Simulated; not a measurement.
# CH₅BFNSi: geometry optimisation

The task: find the minimum of CH₅BFNSi nearest to the start.

Method: RKS B3LYP-D4/def2-SVP; program: unnamed code.

## (1) The starting structure

SMILES `FC1NB[SiH2]1`, 10 atoms, charge 0, spin multiplicity 1.

Atoms are counted from 1 here; the program's logs count them from 0.

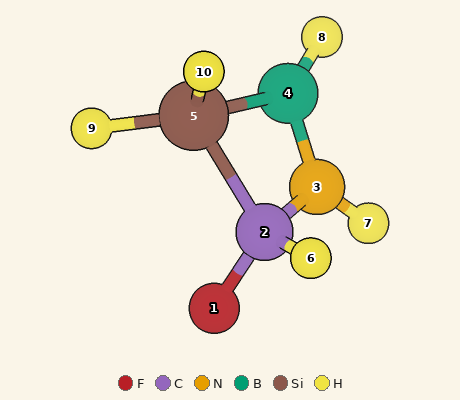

As it starts; fluorine red, carbon purple, nitrogen amber, boron teal, silicon brown, hydrogen yellow; atoms are numbered from 1 in the order of the file.

Geometry (Å):

```xyz
10
CH5BFNSi
F     0.26443   -0.64123    2.02625
C     0.63487   -0.08352    0.80782
N     0.44851   -1.02680   -0.28857
B    -0.46791   -0.50568   -1.22689
Si   -0.67317    1.12063   -0.03639
H     1.69742    0.23834    0.90800
H     0.97718   -1.91067   -0.30645
H    -0.77361   -1.02973   -2.27553
H    -1.89042    1.31462    0.82562
H    -0.13410    2.47264   -0.43076
```

## (2) Relaxation

Contents of input.yaml:

```yaml
crystal:
  periodic: [false, false, false]
  atoms:
    - { symbol: F, position_ang: [0.264428, -0.641225, 2.026255] }
    - { symbol: C, position_ang: [0.634871, -0.083523, 0.807818] }
    - { symbol: "N", position_ang: [0.448513, -1.026799, -0.288565] }
    - { symbol: B, position_ang: [-0.467913, -0.505684, -1.226889] }
    - { symbol: Si, position_ang: [-0.673171, 1.120629, -0.036393] }
    - { symbol: H, position_ang: [1.697422, 0.238341, 0.907999] }
    - { symbol: H, position_ang: [0.977183, -1.910666, -0.306453] }
    - { symbol: H, position_ang: [-0.773611, -1.029733, -2.275532] }
    - { symbol: H, position_ang: [-1.890419, 1.314619, 0.825621] }
    - { symbol: H, position_ang: [-0.134103, 2.472642, -0.43076] }
basis:
  gaussian: { orbitals: def2-SVP }
hamiltonian:
  xc: { name: B3LYP }
  dispersion: d4
output:
  forces: true
relax:
  f_tol: 0.003
  max_steps: 120
```

Command:

```console
$ dft run input.yaml --threads 1 --pin off --max-ram 2560MiB --backend cpu --events-out ev --progress --plain --runs-dir out
```

Standard output, shortened:

```text
Warning: RAYON_NUM_THREADS=1 ignored (pool sized by the plan → 1); use --threads N
[...]
Functional definition: B3LYP
[...]
1078 factors; integrals over basis functions are off by at most 3.6e-4 eV
[...]
mean field -13872.56051353 eV, -509.8071957128 hartree, gradient 3.7e-5 eV, S^2 0.000000; 0 other end points of the search recorded, 0 dependent functions left out
[...]
reference -13872.56075475 eV, -509.8072045778 hartree; 23, 23 occupied and 76, 76 virtual orbitals, 1078 factors
relax step   1: F+E_penalty+E_count = -13872.89255793 eV  Δ(F+E_penalty+E_count) = +0.000e0 eV  max|allowed force component| = 3.131e-1 eV/Å  Δτ_max = 0.0000 Å  (25 SCF iters, accepted)
[...]
relax step   6: F+E_penalty+E_count = -13872.90313172 eV  Δ(F+E_penalty+E_count) = -1.956e-5 eV  max|allowed force component| = 5.705e-3 eV/Å  Δτ_max = 0.0054 Å  (23 SCF iters, accepted)
[...]
relax step   7: F+E_penalty+E_count = -13872.90313487 eV  Δ(F+E_penalty+E_count) = -3.147e-6 eV  max|allowed force component| = 2.831e-3 eV/Å  Δτ_max = 0.0020 Å  (20 SCF iters, accepted)
1078 factors; integrals over basis functions are off by at most 3.4e-4 eV
[...]
mean field -13872.57029973 eV, -509.8075553491 hartree, gradient 7.7e-5 eV, S^2 0.000000; 1 other end points of the search recorded, 0 dependent functions left out
[...]
reference -13872.57054014 eV, -509.8075641840 hartree; 23, 23 occupied and 76, 76 virtual orbitals, 1078 factors
Total energy: -13872.90337528 eV, -509.8197956498 hartree
Atom 0 at     0.254523    -0.644742     2.011998 Å, force    -0.000700    -0.000685     0.001597 eV/Å
Atom 1 at     0.632795    -0.080687     0.804088 Å, force     0.002420     0.001496    -0.002831 eV/Å
Atom 2 at     0.454934    -1.018179    -0.293642 Å, force     0.000178    -0.002116     0.000258 eV/Å
Atom 3 at    -0.468663    -0.509608    -1.220797 Å, force     0.000596     0.001924    -0.000561 eV/Å
Atom 4 at    -0.671991     1.117160    -0.031599 Å, force    -0.001209    -0.000057    -0.000429 eV/Å
Atom 5 at     1.685721     0.235837     0.917030 Å, force    -0.000901    -0.000380     0.000875 eV/Å
Atom 6 at     0.985960    -1.890431    -0.316300 Å, force    -0.000674     0.001080     0.000090 eV/Å
Atom 7 at    -0.781746    -1.032574    -2.256043 Å, force    -0.000088    -0.000461     0.000634 eV/Å
Atom 8 at    -1.879553     1.320621     0.818662 Å, force     0.000578     0.000002     0.000201 eV/Å
Atom 9 at    -0.128782     2.451205    -0.430296 Å, force    -0.000201    -0.000803     0.000165 eV/Å
Dipole moment:     0.269092    -0.074725    -0.193807 e Å
```

It took 53 s on 1 thread of Intel Xeon Platinum 8259CL at 2.50GHz (Skylake/Cascade Lake), shared host; peak memory 0.23 GiB.

Step by step:

| step | energy from step 1 (eV) | largest force component (eV/Å) |
| --- | --- | --- |
| 1 | 0.0000 | 0.3131 |
| 2 | -0.0096 | 0.0854 |
| 3 | -0.0105 | 0.0131 |
| 4 | -0.0105 | 0.0073 |
| 5 | -0.0106 | 0.0033 |
| 6 | -0.0106 | 0.0057 |
| 7 | -0.0106 | 0.0028 |

Bond lengths before and after, largest changes first:

```
   bond  before (Å)  after (Å)  change (Å)
Si5–H10       1.508      1.495      -0.013
 Si5–H9       1.504      1.491      -0.013
  B4–H8       1.211      1.201      -0.010
 C2–Si5       1.968      1.958      -0.010
  C2–H6       1.115      1.105      -0.009
  N3–H7       1.030      1.021      -0.009
  N3–B4       1.411      1.404      -0.007
  F1–C2       1.390      1.386      -0.005
```

## (3) Results

| quantity | value |
| --- | --- |
| energy gained | 0.0106 eV |
| root mean square move | 0.016 Å |
| dipole moment | 1.63 D |

What this shows: Bond lengths: F1–C2 1.386 Å, C2–N3 1.454 Å, C2–Si5 1.958 Å, C2–H6 1.105 Å, N3–B4 1.404 Å, N3–H7 1.021 Å, B4–Si5 2.025 Å, B4–H8 1.201 Å, Si5–H9 1.491 Å, Si5–H10 1.495 Å. Angles: F1–C2–N3 111.2°, F1–C2–Si5 116.0°, F1–C2–H6 106.7°, N3–C2–Si5 89.5°, N3–C2–H6 112.2°, Si5–C2–H6 120.2°, C2–N3–B4 110.2°, C2–N3–H7 120.2°, B4–N3–H7 129.5°, N3–B4–Si5 88.2°, N3–B4–H8 125.6°, Si5–B4–H8 146.0°, C2–Si5–B4 72.1°, C2–Si5–H9 112.3°, C2–Si5–H10 114.7°, B4–Si5–H9 121.7°, B4–Si5–H10 121.6°, H9–Si5–H10 108.9°. No frequencies were computed here.
